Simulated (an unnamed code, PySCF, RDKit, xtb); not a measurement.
# Solving CH4GeNZn+, step by step, part 2 of 3

Given the formula CH4GeNZn+ (charge +1) and nothing else, which arrangement of the atoms is the most stable in the gas at 298.15 K, and what are its properties?

xtb, the unnamed code and PySCF; isolated molecules.

## 6. Third filter: density-functional geometries

6 candidates are relaxed at PBE0-D3(BJ)/def2-SVP (chosen among the lowest in one piece). The first, c993a:

The input, input.yaml:

```yaml
crystal:
  periodic: [false, false, false]
  atoms:
    - {symbol: C, position_ang: [-1.030321, -0.335740, 0.660405]}
    - {symbol: Ge, position_ang: [-2.757527, 0.489170, -1.658094]}
    - {symbol: "N", position_ang: [-1.411461, 0.122122, -0.686317]}
    - {symbol: Zn, position_ang: [0.425614, 0.296663, -1.497236]}
    - {symbol: H, position_ang: [-0.069220, 0.089322, 0.987058]}
    - {symbol: H, position_ang: [-1.793931, -0.026965, 1.378743]}
    - {symbol: H, position_ang: [-0.958390, -1.426768, 0.680977]}
    - {symbol: H, position_ang: [1.885209, 0.357323, -1.651220]}
basis:
  gaussian:
    orbitals: def2-SVP
total_charge: 1
hamiltonian:
  xc: pbe0
  dispersion: d3bj
scf:
  lower_state_search: "off"
relax:
  f_tol: 0.003
```

Command:

```
$ dft run input.yaml --threads 2 --pin off --max-ram 4350MiB --events-out events.jsonl --progress --plain --runs-dir runs
```

The program printed, shortened:

```text
Warning: RAYON_NUM_THREADS=2 ignored (pool sized by the plan → 2); use --threads N
[...]
Functional definition: PBE0
  name "PBE0"
[...]
1188 factors; integrals over basis functions are off by at most 3.2e-4 eV
[...]
mean field -107489.95744025 eV, -3950.1830766193 hartree, gradient 2.9e-6 eV, S^2 0.000000; 0 other end points of the search recorded, 0 dependent functions left out
[...]
Atom 4 at    -0.425521     0.311709     1.320319 Å, force     0.000468     0.000724     0.000016 eV/Å
Atom 5 at    -2.056995    -0.384625     1.257516 Å, force    -0.000505    -0.000016     0.000080 eV/Å
Atom 6 at    -0.669584    -1.356217     0.726701 Å, force     0.000260    -0.000765     0.000039 eV/Å
Atom 7 at     1.883308     0.239078    -2.113652 Å, force    -0.000166    -0.000106    -0.000034 eV/Å
Dipole moment:    -0.404201    -0.007139     0.185135 e Å
Checks for a lower state left out: stability, starts, cluster_reference, orbital_swaps, neighbouring_geometries, increment
```

It took 28 s on 2 threads of Intel Xeon 6975P-C (Granite Rapids), shared host.

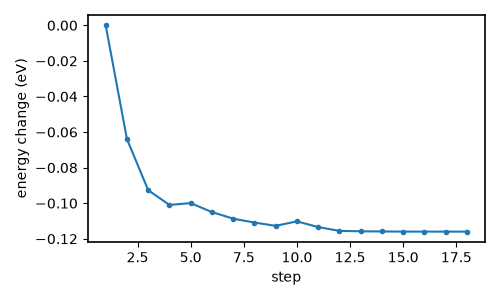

Energy along the run, all evaluated steps.

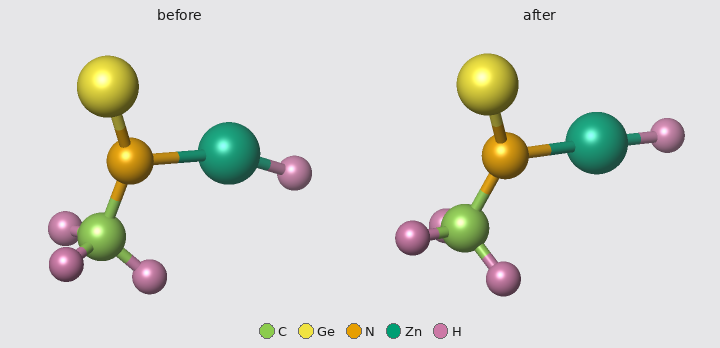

Before and after, at one scale.

After the run. Bond lengths: C1–N3 1.475 Å, Ge2–N3 1.734 Å, N3–Zn4 1.944 Å, C1–H5 1.101 Å, C1–H6 1.099 Å, C1–H7 1.101 Å, Zn4–H8 1.515 Å. Angles: C1–N3–Ge2 133.8°, C1–N3–Zn4 108.7°, Ge2–N3–Zn4 117.5°, N3–C1–H5 110.8°, N3–C1–H6 111.6°, N3–C1–H7 110.8°, N3–Zn4–H8 178.3°, H5–C1–H6 107.6°, H5–C1–H7 108.4°, H6–C1–H7 107.6°.

## 7. The relaxed candidates

```tsv
label	spin	r2SCAN-D4/def2-SVP (kcal/mol)	PBE0-D3(BJ)/def2-SVP, relaxed (kcal/mol)	time
c203a	singlet	2.3	0.0	14 s
c776b	singlet	3.1	0.3	23 s
c993a	singlet	0.0	0.9	28 s
c663a	singlet	11.1	5.8	28 s
c187a	singlet	11.2	8.1	21 s
c890	singlet	10.6	8.2	16 s
```

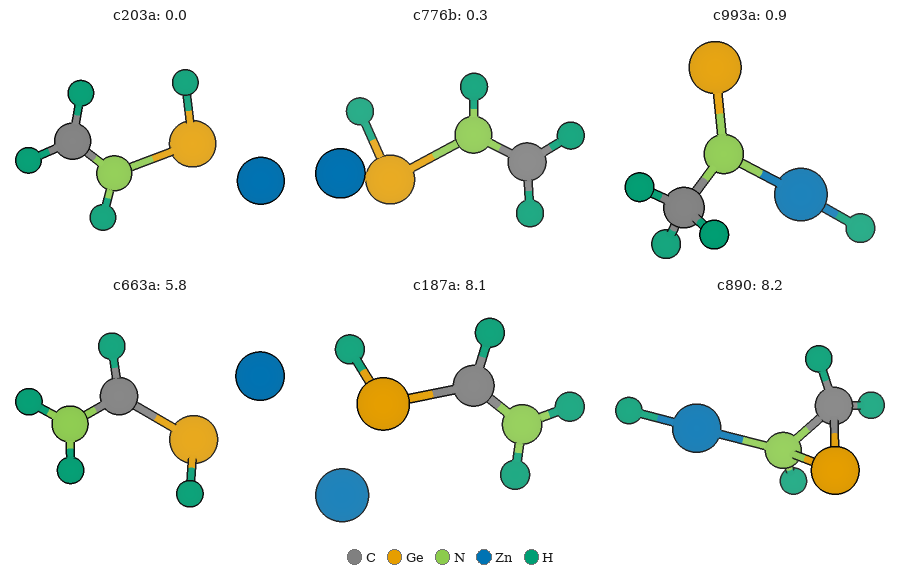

The relaxed structures, with energies at PBE0-D3(BJ)/def2-SVP in kcal/mol.

## 8. Harmonic analysis of the finalists

The lowest few in one piece go on as finalists (c187a, c890 drop out). Harmonic vibrations at PBE0-D3(BJ)/def2-SVP test each finalist and give the zero-point energy and the thermal terms. The first, c203a:

The input, input.yaml:

```yaml
basis:
  gaussian:
    orbitals: def2-SVP
crystal:
  periodic: [false, false, false]
  atoms:
    - {symbol: C, position_ang: [-1.846883, -0.630651, 0.116857]}
    - {symbol: Ge, position_ang: [0.561802, 0.305253, -1.449078]}
    - {symbol: N, position_ang: [-0.581964, -0.684834, -0.034401]}
    - {symbol: Zn, position_ang: [1.639198, 1.879688, 0.258968]}
    - {symbol: H, position_ang: [-2.383940, -1.354507, 0.744950]}
    - {symbol: H, position_ang: [-2.416748, 0.156131, -0.393573]}
    - {symbol: H, position_ang: [-0.122230, -1.453747, 0.462869]}
    - {symbol: H, position_ang: [-0.622060, 1.362981, -1.575473]}
total_charge: 1
hamiltonian:
  xc: pbe0
  dispersion: d3bj
scf:
  lower_state_search: off
phonons: {}
```

Command:

```
$ dft run input.yaml --threads 2 --pin off --max-ram 4350MiB --events-out events.jsonl --progress --plain --runs-dir runs
```

The program printed, shortened:

```text
Warning: RAYON_NUM_THREADS=2 ignored (pool sized by the plan → 2); use --threads N
[... 2 set-up lines as earlier in the session ...]
[...]
1185 factors; integrals over basis functions are off by at most 2.9e-4 eV
[...]
mean field -107490.10592012 eV, -3950.1885331537 hartree, gradient 2.7e-6 eV, S^2 0.000000; 0 other end points of the search recorded, 0 dependent functions left out
[...]
Atom 6 at    -0.122230    -1.453747     0.462869 Å, force     0.000613     0.000593     0.000049 eV/Å
Atom 7 at    -0.622060     1.362981    -1.575473 Å, force     0.001015     0.000048    -0.000868 eV/Å
Dipole moment:    -0.504578    -0.265708     0.734362 e Å
Vibrations: 70.71 127.31 170.45 263.53 390.69 418.26 462.40 748.94 1091.09 1114.56 1132.81 1401.69 1452.30 1722.24 1951.38 3133.77 3259.13 3525.89 cm⁻¹, zero-point energy 1.390927 eV
Checks for a lower state left out: stability, starts, cluster_reference, orbital_swaps, neighbouring_geometries, increment
```

It took 64 s on 2 threads of Intel Xeon 6975P-C (Granite Rapids), shared host.

## 9. Thermal terms of the finalists

At 298.15 K and 1 atm, ideal gas, rigid rotor and harmonic oscillator:

```tsv
label	SMILES	spin	point group	lowest mode (cm⁻¹)	zero-point (kcal/mol)	G − E (kcal/mol)
c203a	[CH2][NH][GeH][Zn] ‡	singlet	C1	71	32.1	11.3
c776b	[CH2][NH][GeH][Zn] ‡	singlet	C1	60	32.0	11.1
c993a	[CH3][N]([ZnH])[Ge] ‡	singlet	Cs	94	30.9	10.6
c663a	[NH2][CH][GeH][Zn] ‡	singlet	C1	54	32.5	11.8
```

Chiral structures get −RT ln 2 for their mirror image.

‡ marks the bonded skeleton alone, with all bonds drawn single: no Lewis structure was assigned that passes a check against the bond lengths.

## 10. The final energy

Each finalist gets a single point at CCSD(T)/def2-SVP + MP2/def2-TZVPP - MP2/def2-SVP.

c203a, CCSD(T)/def2-SVP:

The input, input.yaml:

```yaml
crystal:
  periodic: [false, false, false]
  atoms:
    - symbol: C
      position_ang: [-1.846883, -0.630651, 0.116857]
    - symbol: Ge
      position_ang: [0.561802, 0.305253, -1.449078]
    - symbol: N
      position_ang: [-0.581964, -0.684834, -0.034401]
    - symbol: Zn
      position_ang: [1.639198, 1.879688, 0.258968]
    - symbol: H
      position_ang: [-2.383940, -1.354507, 0.744950]
    - symbol: H
      position_ang: [-2.416748, 0.156131, -0.393573]
    - symbol: H
      position_ang: [-0.122230, -1.453747, 0.462869]
    - symbol: H
      position_ang: [-0.622060, 1.362981, -1.575473]
basis:
  gaussian:
    orbitals: def2-SVP
total_charge: 1
correlation:
  method: ccsd_t
  frozen_orbitals: {"N": 1, H: 0, Ge: 9, C: 1, Zn: 5}
```

Command:

```
$ dft run input.yaml --threads 2 --pin off --max-ram 4350MiB --events-out events.jsonl --progress --plain --runs-dir runs
```

The program printed, shortened:

```text
Warning: RAYON_NUM_THREADS=2 ignored (pool sized by the plan → 2); use --threads N
Functional definition: HF
  name "HF"
[...]
1102 factors; integrals over basis functions are off by at most 1.4e-3 eV
[...]
mean field -107403.22875863 eV, -3946.9958563565 hartree, gradient 6.9e-6 eV, S^2 0.000000; 0 other end points of the search recorded, 0 dependent functions left out; unrestricted orbitals would lower it
16 core orbitals not correlated, not the lowest: weight in the atoms' cores, before any rotation towards them, 1.000 or more for the frozen orbitals, at most 0.000 for the correlated occupied ones
reference -107403.22875863 eV, -3946.9958563565 hartree; 23, 23 occupied and 72, 72 virtual orbitals, 1102 factors
second order -23.64676914 eV of doubles, -0.00000000 eV of singles
cycle   1  -22.78830642 eV  change    8.6e-1 eV  update   1.3e-1
[...]
cycle  12  -23.75086840 eV  change   -3.3e-5 eV  update   1.7e-5
perturbative correction -0.82071224 eV, -0.0301606187 hartree
Total energy: -107427.80033928 eV, -3947.8988452901 hartree
```

It took 10 s on 2 threads of Intel Xeon 6975P-C (Granite Rapids), shared host; peak memory 0.58 GiB.

## 11. c203a at MP2/def2-TZVPP

The input, input.yaml:

```yaml
crystal:
  periodic: [false, false, false]
  atoms:
    - {symbol: C, position_ang: [-1.846883, -0.630651, 0.116857]}
    - {symbol: Ge, position_ang: [0.561802, 0.305253, -1.449078]}
    - {symbol: "N", position_ang: [-0.581964, -0.684834, -0.034401]}
    - {symbol: Zn, position_ang: [1.639198, 1.879688, 0.258968]}
    - {symbol: H, position_ang: [-2.383940, -1.354507, 0.744950]}
    - {symbol: H, position_ang: [-2.416748, 0.156131, -0.393573]}
    - {symbol: H, position_ang: [-0.122230, -1.453747, 0.462869]}
    - {symbol: H, position_ang: [-0.622060, 1.362981, -1.575473]}
basis:
  gaussian:
    orbitals: def2-TZVPP
correlation:
  method: mp2
  frozen_orbitals: {"N": 1, H: 0, Ge: 9, C: 1, Zn: 5}
total_charge: 1
```

Command:

```
$ dft run input.yaml --threads 2 --pin off --max-ram 4350MiB --events-out events.jsonl --progress --plain --runs-dir runs
```

The program printed, shortened:

```text
Warning: RAYON_NUM_THREADS=2 ignored (pool sized by the plan → 2); use --threads N
[... 2 set-up lines as earlier in the session ...]
[...]
1463 factors; integrals over basis functions are off by at most 1.1e-3 eV
[...]
mean field -107419.97943625 eV, -3947.6114324049 hartree, gradient 2.0e-6 eV, S^2 0.000000; 0 other end points of the search recorded, 0 dependent functions left out; unrestricted orbitals would lower it
16 core orbitals not correlated, not the lowest: weight in the atoms' cores, before any rotation towards them, 1.000 or more for the frozen orbitals, at most 0.000 for the correlated occupied ones
reference -107419.97943625 eV, -3947.6114324049 hartree; 23, 23 occupied and 191, 191 virtual orbitals, 1463 factors
second order -38.60453818 eV of doubles, -0.00000000 eV of singles
Total energy: -107458.58397442 eV, -3949.0301230158 hartree
```

Wall time 4.8 s (2 threads of Intel Xeon 6975P-C (Granite Rapids), shared host); peak memory 0.63 GiB.

## 12. c776b at CCSD(T)/def2-SVP

The input, input.yaml:

```yaml
crystal:
  periodic: [false, false, false]
  atoms:
    - {symbol: C, position_ang: [0.195909, 0.586145, -1.432581]}
    - {symbol: Ge, position_ang: [0.937996, -1.307135, 0.754012]}
    - {symbol: "N", position_ang: [1.041474, 0.340708, -0.513249]}
    - {symbol: Zn, position_ang: [3.031386, -2.419580, -0.227031]}
    - {symbol: H, position_ang: [0.218880, 1.521683, -2.007529]}
    - {symbol: H, position_ang: [-0.583005, -0.154420, -1.660166]}
    - {symbol: H, position_ang: [1.727732, 1.079784, -0.336438]}
    - {symbol: H, position_ang: [1.963059, -0.560503, 1.714913]}
basis:
  gaussian: {orbitals: def2-SVP}
total_charge: 1
correlation: {method: ccsd_t, frozen_orbitals: {"N": 1, H: 0, Ge: 9, C: 1, Zn: 5}}
```

Command:

```
$ dft run input.yaml --threads 2 --pin off --max-ram 4350MiB --events-out events.jsonl --progress --plain --runs-dir runs
```

The program printed, shortened:

```text
Warning: RAYON_NUM_THREADS=2 ignored (pool sized by the plan → 2); use --threads N
[... 2 set-up lines as earlier in the session ...]
[...]
1106 factors; integrals over basis functions are off by at most 1.3e-3 eV
[...]
mean field -107403.24380296 eV, -3946.9964092255 hartree, gradient 7.1e-6 eV, S^2 0.000000; 0 other end points of the search recorded, 0 dependent functions left out; unrestricted orbitals would lower it
16 core orbitals not correlated, not the lowest: weight in the atoms' cores, before any rotation towards them, 1.000 or more for the frozen orbitals, at most 0.000 for the correlated occupied ones
reference -107403.24380296 eV, -3946.9964092255 hartree; 23, 23 occupied and 72, 72 virtual orbitals, 1106 factors
second order -23.62444516 eV of doubles, -0.00000000 eV of singles
cycle   1  -22.77206178 eV  change    8.5e-1 eV  update   1.3e-1
[...]
cycle  12  -23.73300738 eV  change   -3.1e-5 eV  update   1.6e-5
perturbative correction -0.81638350 eV, -0.0300015402 hartree
Total energy: -107427.79319384 eV, -3947.8985827001 hartree
```

It took 10 s on 2 threads of Intel Xeon 6975P-C (Granite Rapids), shared host; peak memory 0.59 GiB.

For c203a, c776b, c663a the log finds that unrestricted Hartree-Fock orbitals lie lower, a sign to watch the closed-shell reference there.

## 13. Free energies and the winner

Energies in kcal/mol from c993a; G adds the thermal terms to the CCSD(T)/def2-SVP + MP2/def2-TZVPP - MP2/def2-SVP energy. The columns left of the relaxed level are at the tight-binding geometries.

```tsv
label	SMILES	spin	GFN2-xTB	HF/STO-3G	r2SCAN-D4/def2-SVP	PBE0-D3(BJ)/def2-SVP	HF/def2-SVP	MP2/def2-SVP	CCSD(T)/def2-SVP + MP2/def2-TZVPP - MP2/def2-SVP	G	share at equilibrium	T1
c993a	[CH3][N]([ZnH])[Ge] ‡	singlet	0.0	0.0	0.0	0.0	0.0	0.0	0.0	0.0	88.1 %	0.016
c776b	[CH2][NH][GeH][Zn] ‡	singlet	6.1	2.8	3.1	-0.6	-0.7	8.8	1.0	1.5	7.0 %	0.013
c203a	[CH2][NH][GeH][Zn] ‡	singlet	5.9	0.5	2.3	-0.9	-0.4	8.6	1.0	1.7	4.9 %	0.013
c663a	[NH2][CH][GeH][Zn] ‡	singlet	19.8	14.8	11.1	4.9	11.2	18.1	11.2	12.4	< 0.1 %	0.014
```

‡ marks the bonded skeleton alone, with all bonds drawn single: no Lewis structure was assigned that passes a check against the bond lengths.

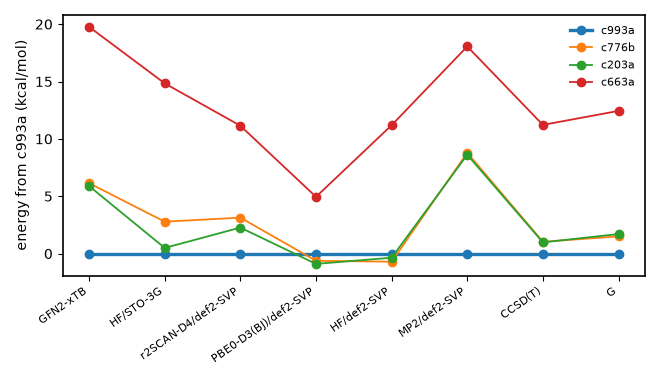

The finalists at each level, measured from c993a.

Lowest found: c993a, `[CH3][N]([ZnH])[Ge]` ‡, a singlet of point group Cs. Bond lengths: C1–N3 1.475 Å, Ge2–N3 1.734 Å, N3–Zn4 1.944 Å, C1–H5 1.101 Å, C1–H6 1.099 Å, C1–H7 1.101 Å, Zn4–H8 1.515 Å. Angles: C1–N3–Ge2 133.8°, C1–N3–Zn4 108.7°, Ge2–N3–Zn4 117.5°, N3–C1–H5 110.8°, N3–C1–H6 111.6°, N3–C1–H7 110.8°, N3–Zn4–H8 178.3°, H5–C1–H6 107.6°, H5–C1–H7 108.4°, H6–C1–H7 107.6°.

```xyz
8

C    -1.0925   -0.3393    0.7334
Ge   -2.6049    0.7033   -1.5788
N    -1.2464    0.1725   -0.6415
Zn    0.5027    0.2187   -1.4897
H    -0.4255    0.3117    1.3203
H    -2.0570   -0.3846    1.2575
H    -0.6696   -1.3562    0.7267
H     1.8833    0.2391   -2.1137
```

‡ marks the bonded skeleton alone, with all bonds drawn single: no Lewis structure was assigned that passes a check against the bond lengths.

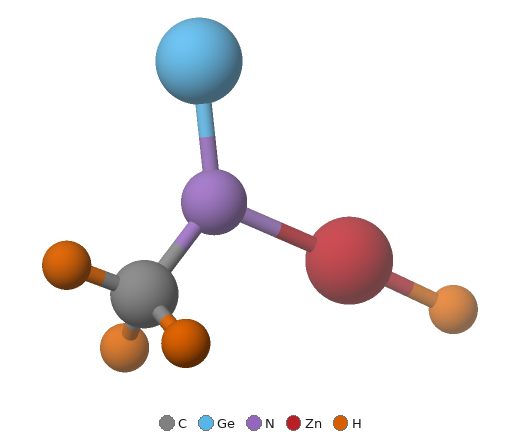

The lowest structure found, seen from a chosen angle (carbon grey, germanium blue, nitrogen purple, zinc red, hydrogen orange).

(Continued in part 3 of 3.)
